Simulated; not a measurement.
# Electron bands of blue phosphorene 6 layers

Blue phosphorene 6 layers; a = 3.248 Å in the plane. The bands below were computed with PBE (a plane-wave cutoff of 420 eV and 18 × 18 × 1 k-points). Zero is the top of the valence band.

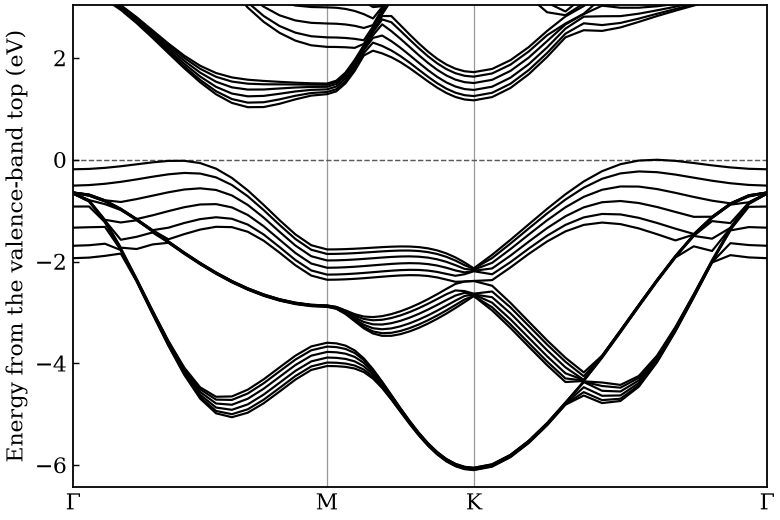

Along this path the valence-band top lies between Γ and K (about 38 % of the way from Γ) and the conduction-band bottom between M and Γ (about 31 % of the way from M). That makes an indirect gap of 1.03 eV. Vertical transitions start at 1.46 eV, between M and Γ (about 44 % of the way from M). The top valence bands (18 of them) reach down to −6.1 eV. Gaps from PBE tend to fall short of measured ones, often by a third or more.

| point | highest filled (eV) | lowest empty (eV) | difference (eV) |
| --- | --- | --- | --- |
| Γ | −0.19 | 3.34 | 3.53 |
| M | −1.76 | 1.29 | 3.05 |
| K | −2.13 | 1.17 | 3.30 |

Some of these levels lie outside the frame of the plot.

The run (SCF, bands and DOS, PBE-D3(BJ), P, 12 atoms, k-mesh 18×18×1, cutoff 420 eV) took 36 s on 4 threads of Arm Neoverse V1, shared host.
